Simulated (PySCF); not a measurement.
## Excited-state calculation, with input and output: C7H8Se

C7H8Se, computed with TDDFT PBE0/def2-SVPD, vertical, gas phase, core orbitals frozen in the response (PySCF 2.14.0).

The geometry comes from this level: GFN2-xTB.

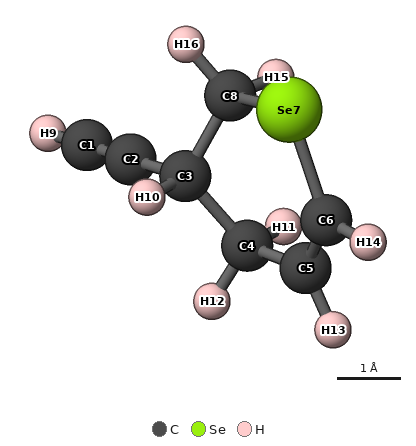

The input geometry (ball-and-stick view, seen at an oblique angle; atoms are numbered from 1 in the order of the input). Bond lengths as drawn: C–C 1.20 to 1.53 Å, C–H 1.05 to 1.10 Å and C–Se 1.89 to 1.97 Å.

The input:
```
{"job": {"kind": "uv", "xc": "PBE0", "basis": "def2-SVPD", "nstates": 6, "ntriplets": 2}, "charge": 0, "multiplicity": 1}
C      2.973839     0.196064    -0.883403
C      1.941861     0.126322    -0.281723
C      0.673821     0.026960     0.418371
C     -0.372532     0.903486    -0.281105
C     -1.712528     0.878209     0.387053
C     -2.179348    -0.069044     1.189640
Se    -1.288920    -1.668184     1.673977
C      0.244675    -1.436455     0.465110
H      3.884731     0.271879    -1.397927
H      0.812922     0.391121     1.444948
H     -0.479070     0.579617    -1.322497
H     -0.007980     1.933868    -0.304169
H     -2.345718     1.730666     0.175004
H     -3.156189     0.008164     1.645411
H     -0.042344    -1.794452    -0.525836
H      1.045182    -2.069275     0.853219
```

The first line tells a small driver script what to run in PySCF; the rest is the geometry in Å.

Run on 1 CPU thread, shared host.

Launched with:
```bash
OMP_NUM_THREADS=1 python <driver script> task.json out
```

Log:
```
coarse grid: 63368 points
cycle   1  E = -2671.8946577921  dE =  2.018e-01  |g| = 3.841e-01  |ddm| = 1.217e+01
cycle   2  E = -2671.8997083805  dE = -5.051e-03  |g| = 3.555e-01  |ddm| = 2.574e+00
cycle   3  E = -2671.9313283083  dE = -3.162e-02  |g| = 8.064e-02  |ddm| = 1.071e+00
cycle   4  E = -2671.9330658929  dE = -1.738e-03  |g| = 3.156e-02  |ddm| = 2.549e-01
cycle   5  E = -2671.9333093813  dE = -2.435e-04  |g| = 1.010e-02  |ddm| = 9.144e-02
cycle   6  E = -2671.9333330624  dE = -2.368e-05  |g| = 4.344e-03  |ddm| = 2.448e-02
cycle   7  E = -2671.9333374452  dE = -4.383e-06  |g| = 1.093e-03  |ddm| = 9.423e-03
final grid: 134512 points
cycle   8  E = -2671.9333611973  dE =  8.639e-07  |g| = 2.261e-03  |ddm| = 2.374e-02
cycle   9  E = -2671.9333562253  dE =  4.972e-06  |g| = 4.940e-03  |ddm| = 1.135e-02
cycle  10  E = -2671.9333625008  dE = -6.275e-06  |g| = 2.516e-04  |ddm| = 7.840e-03
cycle  11  E = -2671.9333625163  dE = -1.549e-08  |g| = 3.717e-05  |ddm| = 4.681e-04
cycle  12  E = -2671.9333625166  dE = -3.747e-10  |g| = 1.258e-05  |ddm| = 1.257e-04
```

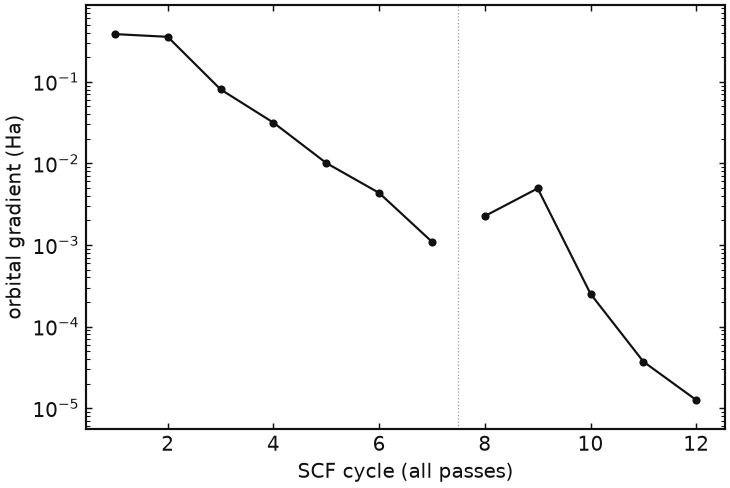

Convergence of the self-consistent field: orbital gradient against the SCF cycle. The dotted line marks the change from a coarse to the final integration grid. The first 7 cycles use a coarse grid, the final grid takes over at cycle 8, and the field converges after 12 cycles in all.

```
converged SCF energy = -2671.9333625166

Static polarisability (au): isotropic 105.800, principal 75.064 105.894 136.443

Singlet excitations
state   eV       nm        f      main configurations
  1   4.4765    277.0   0.00650   H->L 0.83, H->L+1 0.14
  2   5.2133    237.8   0.10254   H->L+1 0.77, H->L 0.15
  3   5.4559    227.2   0.01991   H->L+2 0.95
  4   5.8168    213.1   0.04384   H->L+3 0.89
  5   6.1259    202.4   0.00103   H->L+4 0.86
  6   6.2151    199.5   0.02120   H->L+6 0.57, H->L+5 0.31

Triplet excitations (Tamm-Dancoff, eV): 3.7150 4.1616
```

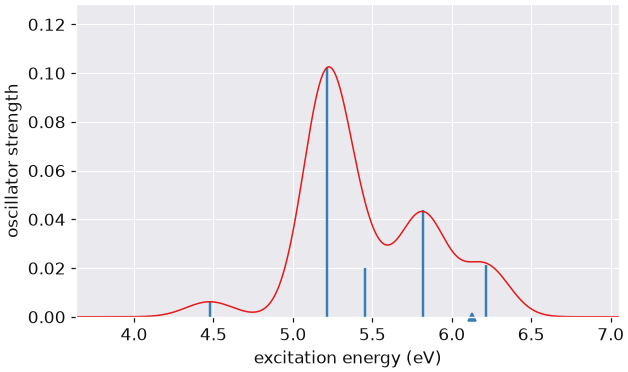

Computed excitations as sticks (degenerate states added up, dark ones marked on the axis), with a Gaussian envelope of 0.35 eV full width at half maximum, scaled to the tallest. Of the 6 states the lowest lies at 4.48 eV (f = 0.006); the strongest line is at 5.21 eV, or 238 nm (f = 0.103).

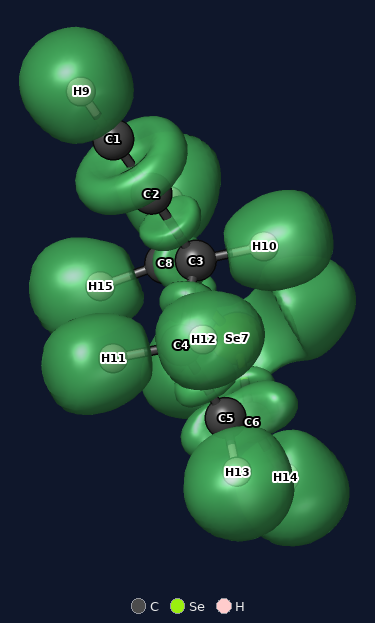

Isosurface of the ELF at 0.8 (green), seen at an oblique angle. Core shells and regions of very low density are left out. Values along the shortest contacts: C–C (1.20 Å): the ELF peaks at about 0.80 between the atoms; a double or triple bond.

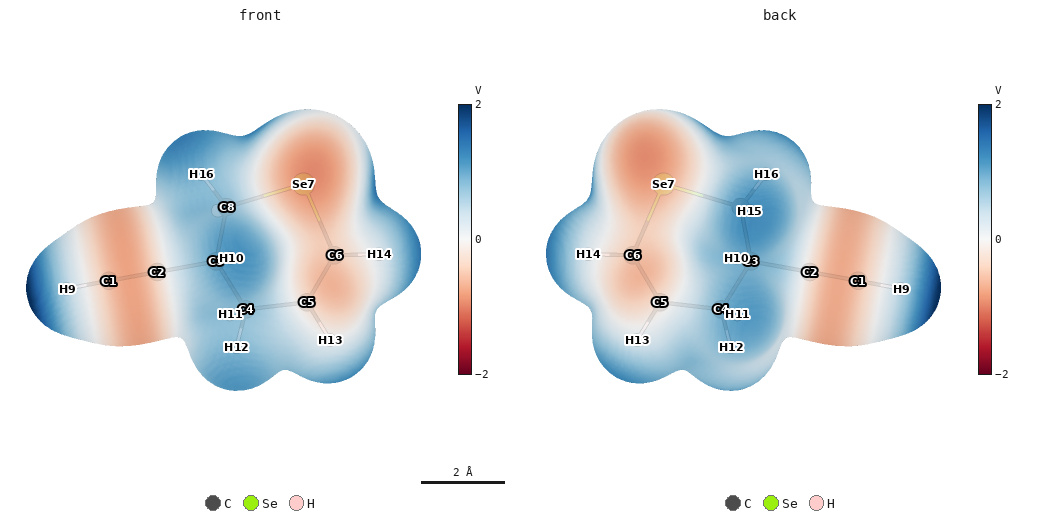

The electrostatic potential painted on the density surface at 0.004 e/bohr³, seen face on and from behind; the colour scale runs from red (negative) to blue (positive). A positive charge is drawn to the negative regions and a negative charge to the positive ones. Its dipole moment is 1.15 D.

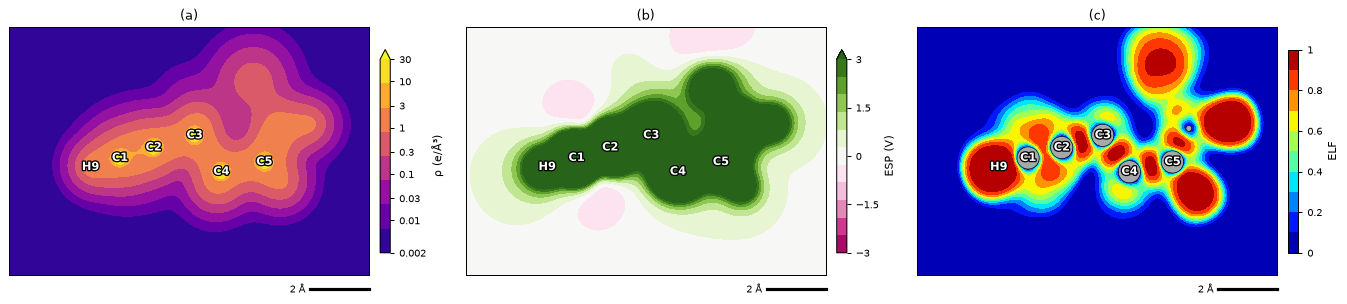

(a) electron density; (b) molecular electrostatic potential; (c) ELF on the plane of atoms C2, C3 and C4. Grey discs, where drawn, cover atomic cores. Atoms in the plane: C and H. C–C (1.20 Å): ρ at the midpoint is about 2.7 e/Å³; the ELF peaks at about 0.80 between the atoms; a multiple bond by its length, whose ELF region spreads away from the axis. C–H (1.05 Å): ρ is about 2.1 e/Å³ halfway; the ELF climbs to about 1 towards the hydrogen, as it does in any bond to H (a covalent bond by its length).

Results in brief:

```tsv
quantity	value
outcome	converged
total energy	−2671.933363 hartree
HOMO	−5.99 eV
LUMO	−0.21 eV
dipole moment	1.15 D
mean polarisability	105.80 a.u.
lowest singlet excitation	4.48 eV
wall time	54 s
peak memory	1 GiB
```

Notes:

Spin–orbit coupling is left out, which matters for the heavy atoms.

Hardware: one thread of Intel Xeon 6975P-C. The machine was shared with other jobs.
